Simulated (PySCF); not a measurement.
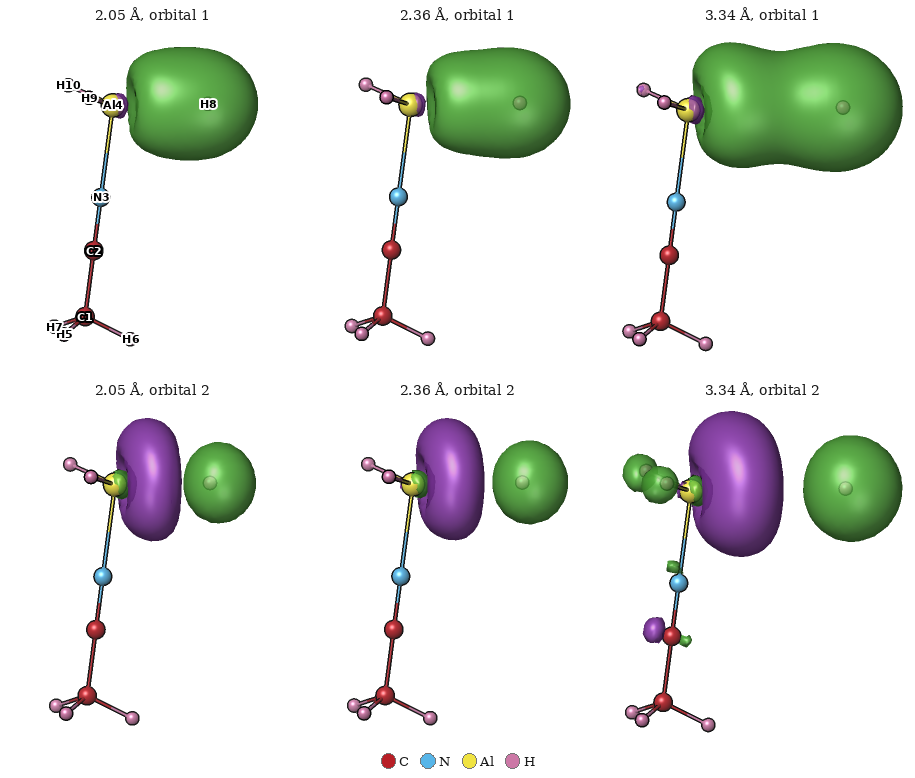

*C2H6AlN, SMILES `CC#[N+][AlH3-]`. Rigid stretch of the Al4–H8 bond. The two CASSCF(2,2) natural orbitals nearest half filling (orbital 1 the more occupied).*

Method: 6-31+G* basis; geometry: GFN2-xTB; program: PySCF. No frequency check shows the geometry to be a minimum.

The calculation's input:

```python
import numpy as np
from pyscf import gto, scf, mcscf

mol = gto.M(atom='''
C      2.60295    -0.00098    -0.00004
C      1.17995     0.00054     0.00008
N      0.03459     0.00140    -0.00005
Al    -1.95102    -0.00051     0.00000
H      2.96675    -0.56905    -0.85578
H      2.96675    -0.45693     0.92052
H      2.96682     1.02533    -0.06473
H     -2.15887    -0.62616     1.42336
H     -2.15888    -0.91959    -1.25398
H     -2.15878     1.54577    -0.16942
''', basis='6-31+g*', charge=0, spin=0, verbose=4)
# stretch the bond between atoms 4 and 8, from long to short, fragments rigid
a, b, move = 3, 7, [7]
xyz = mol.atom_coords(unit='Angstrom')
u = xyz[b] - xyz[a]
r0 = np.linalg.norm(u)
rows, last, dm_u = [], None, None
for r in [4.26, 3.34, 2.74, 2.36, 2.05, 1.82, 1.67, 1.52, 1.4]:
    new = xyz.copy()
    new[move] += u / r0 * (r - r0)
    m = mol.set_geom_(new, unit='Angstrom', inplace=False)
    rhf = scf.RHF(m).density_fit(auxbasis='def2-universal-jkfit').run()
    uhf = scf.UHF(m).density_fit(auxbasis='def2-universal-jkfit').newton()
    if dm_u is None:
        c = rhf.mo_coeff
        h = m.nelectron // 2 - 1
        ca, cb = c.copy(), c.copy()
        ca[:, h], cb[:, h] = (c[:, h] + c[:, h + 1]) / 2**.5, (c[:, h] - c[:, h + 1]) / 2**.5
        dm_u = np.array([x[:, :h + 1] @ x[:, :h + 1].T for x in (ca, cb)])
    uhf.kernel(dm0=dm_u)
    for _ in range(3):
        c, _, stable, _ = uhf.stability(return_status=True)
        if stable:
            break
        uhf.kernel(c, uhf.mo_occ)
    dm_u = uhf.make_rdm1()
    mc = mcscf.CASSCF(rhf, 2, 2)
    mc.natorb = True
    mc.fix_spin_(ss=0)
    guess = mcscf.addons.make_natural_orbitals(uhf)[1] if last is None else mcscf.project_init_guess(mc, last.mo_coeff, last.mol)
    mc.kernel(guess)
    last = mc
    act = slice(mc.ncore, mc.ncore + mc.ncas)
    print('r %.3f  RHF %.6f  UHF %.6f  <S^2> %.3f  CASSCF %.6f  occupations' % (r, rhf.e_tot, uhf.e_tot, uhf.spin_square()[0], mc.e_tot), mc.mo_occ[act].round(4))
    rows.append((new, rhf.e_tot, uhf.e_tot, uhf.spin_square()[0], mc.e_tot, mc.mo_occ[act], mc.mo_coeff[:, act], dm_u[0] - dm_u[1], rhf.converged and uhf.converged and mc.converged))
    np.savez('result.npz', **{k: [row[i] for row in rows] for i, k in enumerate('xyz rhf uhf s2 cas occ c spin ok'.split())})
```

Launched as:

```sh
OMP_NUM_THREADS=1 python input.py
```

The run took 4.6 min on 1 thread of Arm Neoverse V1 (shared host), peak memory 0.38 GiB.

Q: How do the occupations change along the stretch?

A: 2.05 Å: 1.95 and 0.05; 2.36 Å: 1.92 and 0.08; 3.34 Å: 1.65 and 0.35. At the longest distance computed (4.26 Å) they are 1.28 and 0.72, and the effective number of unpaired electrons is 1.7.

Q: Where does the UHF solution part from RHF?

A: Between 2.36 Å (⟨S²⟩ = 0, the two coincide) and 2.74 Å (⟨S²⟩ = 0.48); at 4.26 Å ⟨S²⟩ is 0.99 and UHF lies 2.3 eV below RHF.

Q: How much energy does the stretch cost?

A: By CASSCF, 3.4 eV from the lowest point of the scan (1.67 Å) to 4.26 Å; RHF gives 5.3 eV from its own lowest point. The fragments aren't relaxed and dynamic correlation is missing, so this isn't a bond dissociation energy.
